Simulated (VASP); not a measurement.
## Potential calculation of AlGaAs₂ (part 1 of 2)

- system: AlGaAs₂ (interface cell, 8 atoms in the cell)
- method: Kohn-Sham DFT of a periodic cell, LDA, VASP PAW LDA potentials, recommended, no spin polarisation (VASP 6.6.1)

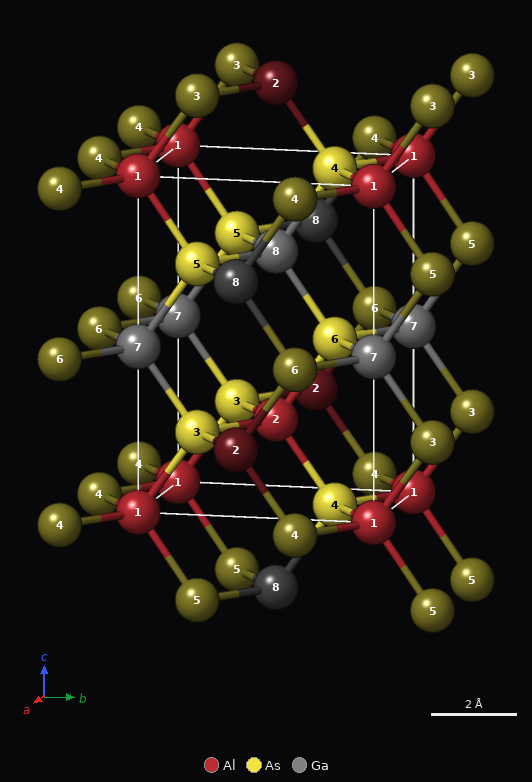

Figure 1. The input geometry (ball-and-stick view of the cell of the calculation, seen slightly off an axis; neighbours outside the cell are drawn fainter; atoms are numbered from 1 in the order of the input).

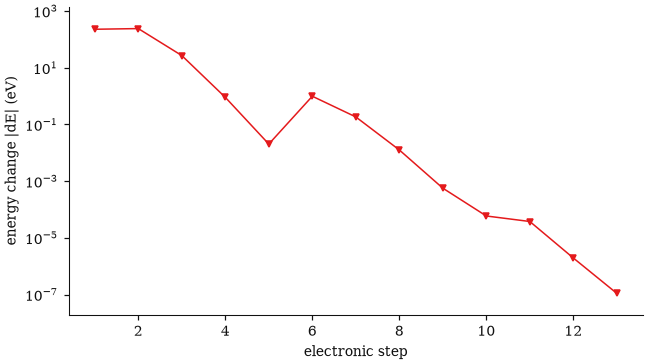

Figure 2. Convergence of the self-consistent field: energy change |dE| against the electronic step. It takes 13 electronic steps. The density is held fixed in the first few steps, and dE rises again when its update begins.

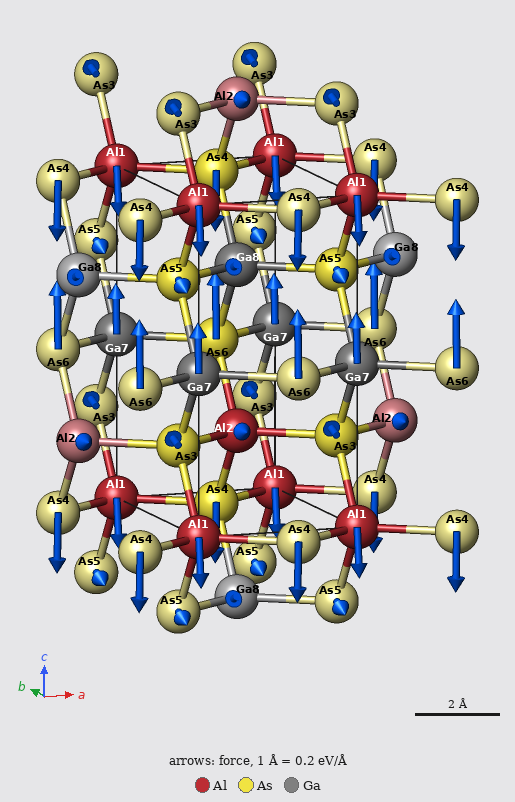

Figure 3. Forces on the atoms as blue arrows (ball-and-stick view of the cell of the calculation, seen slightly off an axis; neighbours outside the cell are drawn fainter; atoms are numbered from 1 in the order of the input). The largest act on As6 (0.34 eV/Å); As4 (0.30 eV/Å); Al1 (0.25 eV/Å); Ga7 (0.25 eV/Å), among others. The geometry is not a stationary point of this energy.

The input that produced these results follows, with the program's output.

INCAR
```
SYSTEM = AlGaAs2
PREC = Accurate ; ENCUT = 220
EDIFF = 1E-6 ; ISMEAR = 0
SIGMA = 0.05 ; LREAL = .FALSE.
LASPH = .TRUE. ; NELM = 100
ALGO = Normal ; ISIF = 2
LWAVE = .FALSE. ; LCHARG = .TRUE.
LVHAR = .TRUE. ; KPAR = 2
```

KPOINTS
```
regular mesh
0
G
  3 2 2
  0 0 0
```

POSCAR
```
AlGaAs2
1.0
    4.0396952780      0.0000000000      0.0000000000
    0.0000000000      5.7129918500      0.0000000000
    0.0000000000      0.0000000000      8.0798424986
Al As Ga
2 4 2
Direct
    0.0000000000      0.0000000000      0.0000000000
    0.5000000000      0.5000000000      0.2464198219
    0.0000000000      0.2500000000      0.2464198219
    0.5000000000      0.7500000000      0.0000000000
    0.0000000000      0.2500000000      0.7464198219
    0.5000000000      0.7500000000      0.4928396439
    0.0000000000      0.0000000000      0.4928396439
    0.5000000000      0.5000000000      0.7464198219
```

Command:
```bash
cat potpaw_LDA.64/Al/POTCAR potpaw_LDA.64/As/POTCAR potpaw_LDA.64/Ga_d/POTCAR > POTCAR
mpirun -np 2 vasp_std > vasp.out
```

OSZICAR
```
N       E                     dE             d eps       ncg     rms          rms(c)
DAV:   1     0.226547484432E+03    0.22655E+03   -0.14275E+04   496   0.983E+02
DAV:   2    -0.128671003817E+02   -0.23941E+03   -0.23405E+03   571   0.266E+02
DAV:   3    -0.396644503165E+02   -0.26797E+02   -0.25584E+02   580   0.826E+01
DAV:   4    -0.405650631263E+02   -0.90061E+00   -0.89820E+00   628   0.169E+01
DAV:   5    -0.405853463378E+02   -0.20283E-01   -0.20273E-01   590   0.225E+00    0.647E+00
DAV:   6    -0.396008955676E+02    0.98445E+00   -0.17820E+00   722   0.136E+01    0.356E+00
DAV:   7    -0.394174209017E+02    0.18347E+00   -0.85575E-01   573   0.422E+00    0.117E+00
DAV:   8    -0.394048545941E+02    0.12566E-01   -0.10569E-01   612   0.321E+00    0.263E-01
DAV:   9    -0.394042907231E+02    0.56387E-03   -0.86852E-03   658   0.110E+00    0.850E-02
DAV:  10    -0.394043496856E+02   -0.58962E-04   -0.73475E-04   588   0.197E-01    0.408E-02
DAV:  11    -0.394043873596E+02   -0.37674E-04   -0.98537E-05   651   0.105E-01    0.120E-02
DAV:  12    -0.394043854153E+02    0.19443E-05   -0.16388E-05   633   0.572E-02    0.756E-03
DAV:  13    -0.394043855253E+02   -0.11004E-06   -0.64042E-06   642   0.137E-02
   1 F= -.39404386E+02 E0= -.39404386E+02  d E =-.116664E-10
```

Parts of OUTCAR
```
SYSTEM = AlGaAs2
   PREC = Accurate
   ENCUT = 220
   EDIFF = 1E-6
   ISMEAR = 0
   LREAL = .FALSE.
   LASPH = .TRUE.
   NELM = 100
   ISIF = 2

 ion  position               nearest neighbor table
   1  0.000  0.000  0.000-   3 2.45   4 2.47   4 2.47   5 2.50
   2  0.500  0.500  0.246-   4 2.45   6 2.45   3 2.47   3 2.47
   3  0.000  0.250  0.246-   1 2.45   7 2.45   2 2.47   2 2.47
   4  0.500  0.750  0.000-   2 2.45   1 2.47   1 2.47   8 2.50
   5  0.000  0.250  0.746-   8 2.47   8 2.47   7 2.50   1 2.50
   6  0.500  0.750  0.493-   2 2.45   7 2.47   7 2.47   8 2.50
   7  0.000  0.000  0.493-   3 2.45   6 2.47   6 2.47   5 2.50
   8  0.500  0.500  0.746-   5 2.47   5 2.47   6 2.50   4 2.50

  LATTYP: Found a simple orthorhombic cell.
 ALAT       =     4.0396952780
 B/A-ratio  =     1.4142135624
 C/A-ratio  =     2.0001118754

  Lattice vectors:

 A1 = (   4.0396952780,   0.0000000000,   0.0000000000)
 A2 = (   0.0000000000,   5.7129918500,   0.0000000000)
 A3 = (   0.0000000000,   0.0000000000,   8.0798424986)

Analysis of symmetry for initial positions (statically):
=====================================================================
 Subroutine PRICEL returns:
 Original cell was already a primitive cell.

 Routine SETGRP: Setting up the symmetry group for a
 simple orthorhombic supercell.

 Subroutine GETGRP returns: Found  2 space group operations
 (whereof  2 operations were pure point group operations)
 out of a pool of  8 trial point group operations.

The static configuration has the point symmetry C_1h.

Analysis of symmetry for dynamics (positions and initial velocities):
=====================================================================
 Subroutine PRICEL returns:
 Original cell was already a primitive cell.

 Routine SETGRP: Setting up the symmetry group for a
 simple orthorhombic supercell.

 Subroutine GETGRP returns: Found  2 space group operations
 (whereof  2 operations were pure point group operations)
 out of a pool of  8 trial point group operations.

The dynamic configuration has the point symmetry C_1h.

 Subroutine INISYM returns: Found  2 space group operations
 (whereof  2 operations are pure point group operations),
 and found     1 'primitive' translations

----------------------------------------------------------------------------------------

                                     Primitive cell

  volume of cell :     186.4726

  direct lattice vectors                    reciprocal lattice vectors
     4.039695278  0.000000000  0.000000000     0.247543424  0.000000000  0.000000000
     0.000000000  5.712991850  0.000000000     0.000000000  0.175039634  0.000000000
     0.000000000  0.000000000  8.079842499     0.000000000  0.000000000  0.123764789

  length of vectors
     4.039695278  5.712991850  8.079842499     0.247543424  0.175039634  0.123764789

  position of ions in fractional coordinates (direct lattice)
     0.000000000  0.000000000  0.000000000
     0.500000000  0.500000000  0.246419822
     0.000000000  0.250000000  0.246419822
     0.500000000  0.750000000  0.000000000
     0.000000000  0.250000000  0.746419822
     0.500000000  0.750000000  0.492839644
     0.000000000  0.000000000  0.492839644
     0.500000000  0.500000000  0.746419822

  ion indices of the primitive-cell ions
   primitive index   ion index
                 1           1
                 2           2
                 3           3
                 4           4
                 5           5
                 6           6
                 7           7
                 8           8

----------------------------------------------------------------------------------------

 KPOINTS: regular mesh

Automatic generation of k-mesh.
 Grid dimensions read from file:
 generate k-points for:    3    2    2

 Generating k-lattice:

  Cartesian coordinates                     Fractional coordinates (reciprocal lattice)
     0.082514475  0.000000000  0.000000000     0.333333333  0.000000000  0.000000000
     0.000000000  0.087519817  0.000000000     0.000000000  0.500000000  0.000000000
     0.000000000  0.000000000  0.061882394     0.000000000  0.000000000  0.500000000

  Length of vectors
     0.082514475  0.087519817  0.061882394

  Shift w.r.t. Gamma in fractional coordinates (k-lattice)
     0.000000000  0.000000000  0.000000000

 Subroutine IBZKPT returns following result:
 ===========================================

 Found      8 irreducible k-points:

 Following reciprocal coordinates:
            Coordinates               Weight
  0.000000  0.000000  0.000000      1.000000
  0.333333  0.000000  0.000000      2.000000
  0.000000  0.500000  0.000000      1.000000
  0.333333  0.500000  0.000000      2.000000
  0.000000  0.000000  0.500000      1.000000
  0.333333  0.000000  0.500000      2.000000
  0.000000  0.500000  0.500000      1.000000
  0.333333  0.500000  0.500000      2.000000
   k-points           NKPTS =      8   k-points in BZ     NKDIM =      8   number of bands    NBANDS=     31
   number of dos      NEDOS =    301   number of ions     NIONS =      8
   total plane-waves  NPLWV =  22400
   dimension x,y,z NGX =    20 NGY =   28 NGZ =   40
   dimension x,y,z NGXF=    40 NGYF=   56 NGZF=   80
   ions per type =               2   4   2
   NGX,Y,Z   is equivalent  to a cutoff of   8.23,  8.15,  8.23 a.u.
   NGXF,Y,Z  is equivalent  to a cutoff of  16.46, 16.30, 16.46 a.u.
 SYSTEM =  AlGaAs2
   PREC   = accura    normal or accurate (medium, high low for compatibility)
   ISTART =      0    job   : 0-new  1-cont  2-samecut
   ICHARG =      2    charge: 1-file 2-atom 10-const
   ISPIN  =      1    spin polarized calculation?
   LNONCOLLINEAR =      F non collinear calculations
   LSORBIT =      F    spin-orbit coupling
   LASPH  =      T    aspherical Exc in radial PAW
   ENCUT  =  220.0 eV  16.17 Ry    4.02 a.u.   4.89  6.91  9.77*2*pi/ulx,y,z
   NELM   =    100;   NELMIN=  2; NELMDL= -5     # of ELM steps
   EDIFF  = 0.1E-05   stopping-criterion for ELM
   LREAL  =      F    real-space projection
   EDIFFG = 0.1E-04   stopping-criterion for IOM
   NSW    =      0    number of steps for IOM
   IBRION =     -1    ionic relax: 0-MD 1-quasi-New 2-CG
   NFREE  =      0    steps in history (QN), initial steepest desc. (CG)
   ISIF   =      2    stress and relaxation
   ISYM   =      2    0-nonsym 1-usesym 2-fastsym
   POTIM  = 0.5000    time-step for ionic-motion
   TEBEG  =    0.0;   TEEND  =   0.0 temperature during run
   PSTRESS=    0.0 pullay stress
   NELECT =      52.0000    total number of electrons
   NUPDOWN=      -1.0000    fix difference up-down
   EMIN   =  10.00;   EMAX   =-10.00  energy-range for DOS
   EFERMI =   0.00;   METHOD = LEGACY
   ISMEAR =     0;   SIGMA  =   0.05  broadening in eV -4-tet -1-fermi 0-gaus
   EFERMI_NEDOS =   21; number of points for ismear=-14 and -15
   IALGO  =     38    algorithm
   IMIX   =      4    mixing-type and parameters
     AMIX     =   0.40;   BMIX     =  1.00
     AMIX_MAG =   1.60;   BMIX_MAG =  1.00
  volume/ion in A,a.u.               =      23.31       157.30
  Fermi-wavevector in a.u.,A,eV,Ry     =   1.069558  2.021171 15.564436  1.143954
  Thomas-Fermi vector in A             =   2.205241
   LORBIT       =      0    0 simple, 1 ext, 2 COOP (PROOUT), +10 PAW based schemes
   GGA     = CA    functional components
   LHFCALC =     F    Hartree Fock is set to
   AEXX    =    0.0000 exact exchange contribution
   IVDW    =     0    specifies the selected vdW correction
   LEPSILON=     F    determine dielectric tensor
   LRPA    =     F    only Hartree local field effects (RPA)
 non-spin polarized calculation
 Gauss-broadening in eV      SIGMA  =   0.05
  energy-cutoff  :      220.00
  volume of cell :      186.47
 maximum number of plane-waves:      1392
 NGX is ok and might be reduce to    20
   NGX =  9   NGY = 13   NGZ = 19

 number of electron      52.0000154 magnetization

 Free energy of the ion-electron system (eV)
  ---------------------------------------------------
  ext. energy  EPLUGINS =         0.00000000
  ---------------------------------------------------
  free energy    TOTEN  =       -39.40438553 eV

  energy without entropy =      -39.40438553  energy(sigma->0) =      -39.40438553

 E-fermi :   3.7793     XC(G=0):  -9.4667     alpha+bet : -9.7670

 val. band max:        3.5575541164   @ k =   0.0000   0.0000   0.0000
 cond. band min:       4.3984057895   @ k =   0.0000   0.0000   0.0000
 fundamental gap:      0.8408516731
 Fermi energy:         3.7793306720
```

The VASP run behind this (8 atoms in its input) took 7.4 s of wall time on 2 MPI ranks of Intel Xeon Platinum 8259CL (Skylake/Cascade Lake). The host was shared with other jobs, which can slow a run.
